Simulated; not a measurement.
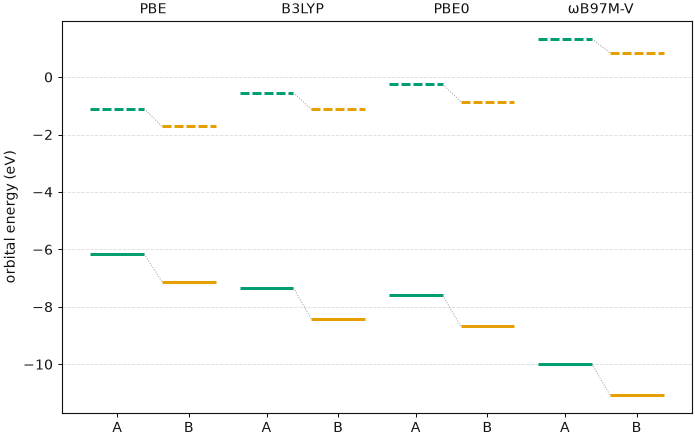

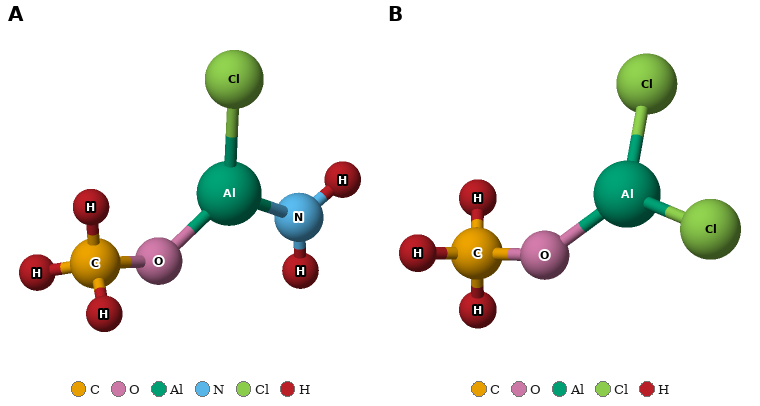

One change: A, CH₅AlClNO (SMILES C[O][Al]([NH2])[Cl]), becomes B, CH₃AlCl₂O (SMILES C[O][Al]([Cl])[Cl]). NH₂ on Al is replaced by Cl. HOMO (solid) and LUMO (dashed) computed in def2-TZVPP at PBE0-D4/def2-TZVP geometries, both minima by their frequencies, gas phase. Empty levels above zero depend strongly on the basis.

### What does the change do to HOMO and LUMO?

PBE: the HOMO falls by 0.98 eV, the LUMO falls by 0.62 eV, and the separation goes from 5.06 to 5.41 eV. B3LYP: the HOMO falls by 1.09 eV, the LUMO falls by 0.59 eV, and the separation goes from 6.80 to 7.30 eV. PBE0: the HOMO falls by 1.07 eV, the LUMO falls by 0.61 eV, and the separation goes from 7.36 to 7.82 eV. ωB97M-V: the HOMO falls by 1.08 eV, the LUMO falls by 0.48 eV, and the separation goes from 11.32 to 11.92 eV.

### Do the functionals agree on the effect?

They agree on the direction for both levels; the HOMO shift lies between −1.09 and −0.98 eV and the LUMO shift between −0.62 and −0.48 eV, while the separations themselves differ by up to 6.5 eV between functionals.

Known limits of this run: one conformer of each flexible molecule.
